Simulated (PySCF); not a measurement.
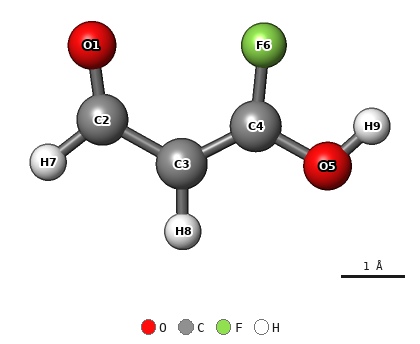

*The input geometry (ball-and-stick view, seen on its broad side; atoms are numbered from 1 in the order of the input).*

Bond lengths as drawn: C–C 1.35 to 1.46 Å, C–F 1.31 Å, C–H 1.09 to 1.12 Å, C–O 1.21 to 1.32 Å and H–O 0.97 Å.

## NMR shielding calculation, with input and output: C₃H₃FO₂

C₃H₃FO₂, computed with GIAO PBE0/pcSseg-1 NMR shielding, non-relativistic, IEF-PCM chloroform (PySCF 2.14.0).

The geometry comes from this level: PBE0-D3(BJ)/def2-SVP. Figures and captions count atoms from 1; the log counts them from 0 in places.

## What the program printed
```
coarse grid: 8376 points
cycle   1  E = -365.7175800721  dE =  1.138e+00  |g| = 1.003e+00  |ddm| = 2.771e+00
cycle   2  E = -365.2816893492  dE =  4.359e-01  |g| = 1.790e+00  |ddm| = 2.571e+00
cycle   3  E = -365.8994029750  dE = -6.177e-01  |g| = 2.281e-01  |ddm| = 2.025e+00
cycle   4  E = -365.9078181834  dE = -8.415e-03  |g| = 9.204e-02  |ddm| = 2.185e-01
cycle   5  E = -365.9092259997  dE = -1.408e-03  |g| = 1.840e-02  |ddm| = 6.667e-02
cycle   6  E = -365.9092948797  dE = -6.888e-05  |g| = 5.456e-03  |ddm| = 1.656e-02
cycle   7  E = -365.9093000384  dE = -5.159e-06  |g| = 1.844e-03  |ddm| = 4.301e-03
final grid: 83760 points
cycle   8  E = -365.9702960629  dE = -4.226e-06  |g| = 1.288e-02  |ddm| = 1.932e-02
cycle   9  E = -365.9702221311  dE =  7.393e-05  |g| = 2.390e-02  |ddm| = 2.733e-02
cycle  10  E = -365.9703255882  dE = -1.035e-04  |g| = 1.470e-03  |ddm| = 1.889e-02
cycle  11  E = -365.9703259759  dE = -3.877e-07  |g| = 2.125e-04  |ddm| = 9.700e-04
cycle  12  E = -365.9703259822  dE = -6.354e-09  |g| = 8.367e-05  |ddm| = 1.493e-04
cycle  13  E = -365.9703259837  dE = -1.423e-09  |g| = 2.333e-05  |ddm| = 7.243e-05
cycle  14  E = -365.9703259838  dE = -1.007e-10  |g| = 6.976e-06  |ddm| = 2.139e-05
```

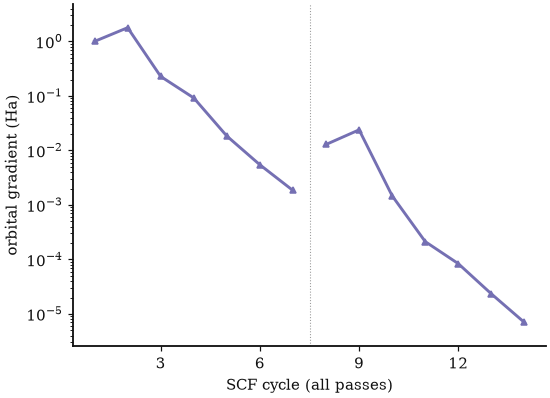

*Convergence of the self-consistent field: orbital gradient against the SCF cycle. The dotted line marks the change from a coarse to the final integration grid.*

The first 7 cycles use a coarse grid, the final grid takes over at cycle 8, and the field converges after 14 cycles in all.

```
converged SCF energy = -365.9703259838

GIAO shielding tensors (ppm)
atom      isotropic    diamagn.    paramagn.     s11        s22        s33       span
  0 O     -268.336     402.080    -670.416   -841.395   -359.115    395.502   1236.897
  1 C       -5.725     241.964    -247.690    -96.835    -20.153     99.812    196.647
  2 C      100.216     260.056    -159.840     27.908    127.796    144.945    117.037
  3 C       13.856     249.432    -235.576    -68.725     45.286     65.008    133.733
  4 O      183.781     389.719    -205.938    125.077    187.385    238.882    113.805
  5 F      227.051     475.107    -248.056    117.183    274.679    289.291    172.108
  6 H       21.942      26.011      -4.070     19.468     21.612     24.745      5.276
  7 H       26.130      31.152      -5.021     24.596     24.697     29.098      4.502
  8 H       25.983      29.218      -3.236     19.680     23.632     34.637     14.957
```

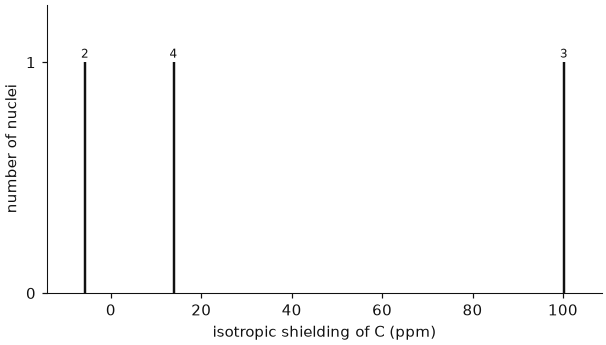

*Isotropic shieldings of the carbon nuclei in this fixed geometry, labelled by atom number; shielding grows to the right, so chemical shift grows to the left.*

The least shielded is C2 (−5.7 ppm), the most shielded C3 (100.2 ppm).

This output came from the following input.

## Input file
```
{"job": {"kind": "nmr", "xc": "PBE0", "basis": "pcSseg-1", "solvent": "chloroform", "pop": false}, "charge": 0, "multiplicity": 1}
O     -2.026167     0.787729    -0.586929
C     -1.604320    -0.242356    -0.114091
C     -0.211341    -0.548636     0.194647
C      0.812996     0.301035    -0.019359
O      2.073630     0.027418     0.260778
F      0.657611     1.499297    -0.534743
H     -2.302472    -1.082799     0.134102
H      0.041636    -1.517534     0.626207
H      2.626363     0.784026     0.022282
```

The first line tells a small driver script what to run in PySCF; the rest is the geometry in Å.

Run as:
```bash
OMP_NUM_THREADS=1 python <driver script> task.json out
```

## Results in brief

| quantity | value |
| --- | --- |
| outcome | converged |
| total energy | −365.970326 hartree |
| HOMO | −7.38 eV |
| LUMO | −1.30 eV |
| dipole moment | 4.60 D |
| isotropic shielding, O | −268.3 to 183.8 ppm |
| isotropic shielding, C | −5.7 to 100.2 ppm |
| isotropic shielding, F | 227.1 ppm |
| isotropic shielding, H | 21.9 to 26.1 ppm |
| hardware | 1 CPU thread, shared host |
| wall time | 6.4 s |
| peak memory | 0.58 GiB |

Hardware used: one thread of Intel Xeon Platinum 8488C. The machine was shared with other jobs.
